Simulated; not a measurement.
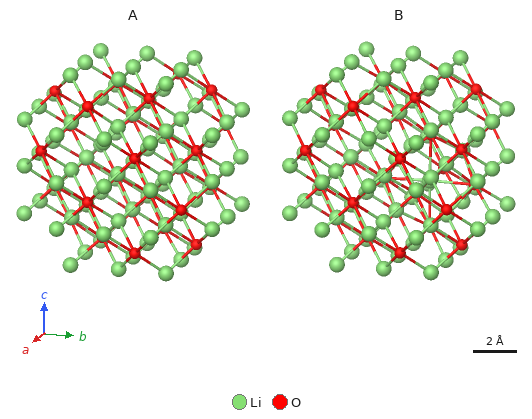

Two geometries of a defect cell of composition Li$_{65}$O$_{31}$, drawn at one scale. One is the start of a relaxation, the other its converged end. A ball-and-stick model of the atoms within 5.8 Å of the atom that moves most (axes of the cell of the calculation (origin shifted)), seen slightly off an axis.

All numbers below come from DFT, PBEsol, PAW, plane waves. Set-up: plane-wave cutoff 420 eV; k-point mesh 1 × 1 × 1; mesh shifted by (0.25, 0.25, 0.25); collinear spin; atoms relaxed in a fixed cell; force threshold 0.03 eV/Å; at most 80 steps.

> Which of the two is the end point?

Structure B is the relaxed one. After 19 geometry steps the energy has fallen by 4.459 eV per cell of the calculation. The largest force component goes from 1.9 to 0.013 eV/Å. The atom that moves furthest is a Li atom (1.95 Å along [−1 1 −1]). By element the largest moves are Li 1.95 Å, O 0.13 Å. The cell stays as it was. Among the contacts that change: Li–Li 3.945 → 2.112 Å, Li–Li 2.057 → 3.853 Å, Li–O 3.788 → 2.187 Å, Li–O 3.775 → 2.175 Å. New bonds form, among them: Li–O (3.20 → 2.02 Å), Li–O (3.21 → 2.07 Å), Li–O (3.22 → 2.02 Å), Li–O (3.77 → 2.17 Å). Among the angles between lasting bonds that change: O–Li–O 109.9° → 90.3°, O–Li–O 109.4° → 90.3°, O–Li–O 108.9° → 93.1°. The program noted that the starting moments weren't kept.

Cost: the PBEsol relaxation behind this (96 atoms in its input) took 33 s of wall time on one NVIDIA GB300 GPU, with 8 threads of Arm Neoverse V2. The command was `dft run in.yaml --threads 8 --pin off --max-ram 118750MiB --runs-dir r --events-out ev --progress --plain --backend cuda --devices 0,`. The host was shared, and the program was a development build.
